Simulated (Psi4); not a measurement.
# C2H6Zn (dimethylzinc) at B2PLYP/pcseg-2 (density fitting, density fitting for correlation, sweep point 3)

What is the vertical singlet–triplet gap of C2H6Zn (dimethylzinc) at B2PLYP/pcseg-2 (density fitting, density fitting for correlation, sweep point 3)? 

The calculation is run with Psi4 1.11.

**1. The molecule**

C2H6Zn has 9 atoms, charge 0, and is taken as a singlet. As SMILES, `[CH3][Zn][CH3]`. The coordinates come from a PBE0-D4/def2-TZVP relaxation.

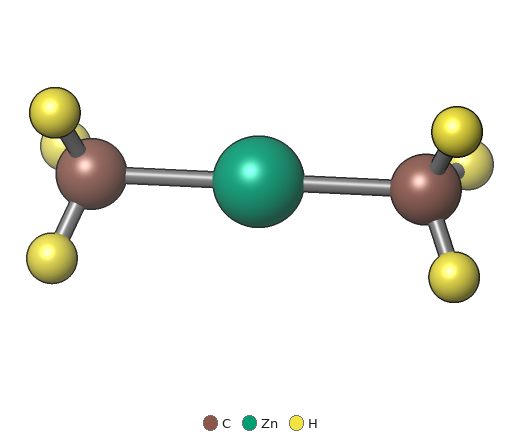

The structure, seen from a chosen angle (carbon brown, zinc teal, hydrogen yellow).

**2. The energy at B2PLYP/pcseg-2 (density fitting, density fitting for correlation, sweep point 3)**

c2h6zn.inp reads:

```
memory 1.6 GB

molecule {
  0 1
  C     -0.934300     1.300600    -1.087000
  Zn     0.010100    -0.005000    -0.002000
  C      0.954000    -1.310800     1.083200
  H     -1.806900     0.853700    -1.571000
  H     -0.287700     1.703200    -1.871400
  H     -1.283400     2.139700    -0.479300
  H      0.467300    -2.288700     1.035600
  H      1.985500    -1.434900     0.742600
  H      0.983900    -1.004000     2.132200
  units angstrom
  symmetry c1
}

set {
  basis                pcseg-2
  puream               true
  scf_type             df
  dft_radial_points    99
  dft_spherical_points 590
  num_frozen_docc      7
}

e_tot = energy('b2plyp')
print_variables()
```

On the command line:

```
$ psi4 c2h6zn.inp c2h6zn.out -n 1
```

c2h6zn.out:

```text
[...]
  Running in c1 symmetry.
[...]
  Nuclear repulsion =  164.854528603375968
[...]
  Multiplicity = 1
[...]
  Nalpha       = 24
  Nbeta        = 24
[...]
    Number of basis functions: 200
[...]
   @DF-RKS iter   1: -1856.49445575173877   -1.66270e+00   1.59904e-02 ADIIS/DIIS
[...]
   @DF-RKS iter   9: -1858.62507095142041   -1.46491e-07   6.92605e-07 DIIS
[...]
    Orbital Energies [Eh]
    ---------------------
    Doubly Occupied:
       1A   -349.700483     2A    -43.048131     3A    -37.853065
       4A    -37.853065     5A    -37.849641     6A    -10.573288
       7A    -10.573282     8A     -5.155132     9A     -3.470253
      10A     -3.470252    11A     -3.464548    12A     -0.771611
      13A     -0.758658    14A     -0.613088    15A     -0.613088
      16A     -0.612013    17A     -0.612013    18A     -0.601827
      19A     -0.443908    20A     -0.443894    21A     -0.434206
      22A     -0.434192    23A     -0.362275    24A     -0.297347
[...]
  @DF-RKS Final Energy: -1858.62507095142041
   => Energetics <=
    Nuclear Repulsion Energy =            164.8545286033759680
    One-Electron Energy =               -2918.5042208908816974
    Two-Electron Energy =                 935.1895534651109756
    DFT Exchange-Correlation Energy =     -40.1649321290254946
    Empirical Dispersion Energy =           0.0000000000000000
    VV10 Nonlocal Energy =                  0.0000000000000000
    Total Energy =                      -1858.6250709514204118
[...]
 Multipole Moments:
 ------------------------------------------------------------------------------------
     Multipole            Electronic (a.u.)      Nuclear  (a.u.)        Total (a.u.)
 ------------------------------------------------------------------------------------
 L = 1.  Multiply by 2.5417464519 to convert [e a0] to [Debye]
 Dipole X            :          0.0018206           -0.0016201            0.0002005
 Dipole Y            :          0.0009591           -0.0008681            0.0000910
 Dipole Z            :         -0.0006841            0.0005930           -0.0000911
 Magnitude           :                                                    0.0002383
[...]
```

Run time: 49 s. Hardware: 1 thread of Intel Xeon Platinum 8259CL at 2.50GHz (Skylake/Cascade Lake), shared host; peak memory 1.3 GiB.

**3. The triplet, same level**

input.in reads:

```
memory 1600 mb

molecule molecule1 {
  0 3
  C     -0.934300     1.300600    -1.087000
  Zn     0.010100    -0.005000    -0.002000
  C      0.954000    -1.310800     1.083200
  H     -1.806900     0.853700    -1.571000
  H     -0.287700     1.703200    -1.871400
  H     -1.283400     2.139700    -0.479300
  H      0.467300    -2.288700     1.035600
  H      1.985500    -1.434900     0.742600
  H      0.983900    -1.004000     2.132200
  units angstrom
  symmetry c1
}

set globals {
  basis                pcseg-2
  reference            uks
  puream               true
  scf_type             df
  dft_radial_points    99
  dft_spherical_points 590
  num_frozen_docc      7
  maxiter              100
}

e, wfn = energy('b2plyp', return_wfn=True)
```

On the command line:

```
$ psi4 input.in input.out -n 1
```

input.out:

```text
[...]
  Running in c1 symmetry.
[...]
  Nuclear repulsion =  164.854528603375968
[...]
  Multiplicity = 3
[...]
  Nalpha       = 25
  Nbeta        = 23
[...]
    Number of basis functions: 200
[...]
   @DF-UKS iter   1: -1856.19210380875415   -1.36035e+00   1.61454e-02 DIIS/ADIIS
[...]
   @DF-UKS iter  10: -1858.42024862202175   -4.85731e-07   6.89845e-07 DIIS
[...]
   @S^2 Observed:                2.018678092E+00
[...]
    Orbital Energies [Eh]
    ---------------------
    Alpha Occupied:
       1A   -349.729813     2A    -43.074281     3A    -37.878527
       4A    -37.878526     5A    -37.878371     6A    -10.640441
       7A    -10.640409     8A     -5.187143     9A     -3.504108
      10A     -3.499593    11A     -3.499592    12A     -0.846585
      13A     -0.831631    14A     -0.660927    15A     -0.646938
      16A     -0.646936    17A     -0.640402    18A     -0.640402
      19A     -0.497600    20A     -0.497584    21A     -0.486813
      22A     -0.486798    23A     -0.432527    24A     -0.403274
      25A     -0.089876
    Alpha Virtual:
[...]
  @DF-UKS Final Energy: -1858.42024862202175
   => Energetics <=
    Nuclear Repulsion Energy =            164.8545286033759680
    One-Electron Energy =               -2916.5248603849559004
    Two-Electron Energy =                 933.3759194048177505
    DFT Exchange-Correlation Energy =     -40.1258362452594071
    Empirical Dispersion Energy =           0.0000000000000000
    VV10 Nonlocal Energy =                  0.0000000000000000
    Total Energy =                      -1858.4202486220217452
[...]
 Multipole Moments:
 ------------------------------------------------------------------------------------
     Multipole            Electronic (a.u.)      Nuclear  (a.u.)        Total (a.u.)
 ------------------------------------------------------------------------------------
 L = 1.  Multiply by 2.5417464519 to convert [e a0] to [Debye]
 Dipole X            :         -0.0016793           -0.0016201           -0.0032994
 Dipole Y            :         -0.0004247           -0.0008681           -0.0012928
 Dipole Z            :          0.0007908            0.0005930            0.0013839
 Magnitude           :                                                    0.0038043
[...]
```

Wall time 88 s (1 thread of Intel Xeon Platinum 8259CL at 2.50GHz (Skylake/Cascade Lake), shared host); peak memory 1.3 GiB.

**4. Results**

Level: B2PLYP/pcseg-2 (density fitting, density fitting for correlation, sweep point 3), 7 core orbitals frozen.

| quantity | value |
| --- | --- |
| singlet: total energy | -1858.96780 Eh |
| singlet: HOMO energy (SCF part's orbitals) | -8.09 eV |
| singlet: LUMO energy (SCF part's orbitals) | 0.94 eV |
| singlet: HOMO–LUMO gap (SCF part's orbitals) | 9.03 eV |
| triplet: total energy | -1858.75852 Eh |
| triplet: HOMO energy (SCF part's orbitals) (highest over α and β) | -2.45 eV |
| triplet: ⟨S²⟩ | 2.019 |
| vertical energy of the triplet above the singlet | 5.695 eV |

At this shape the triplet lies 5.69 eV (549 kJ/mol) above the singlet.
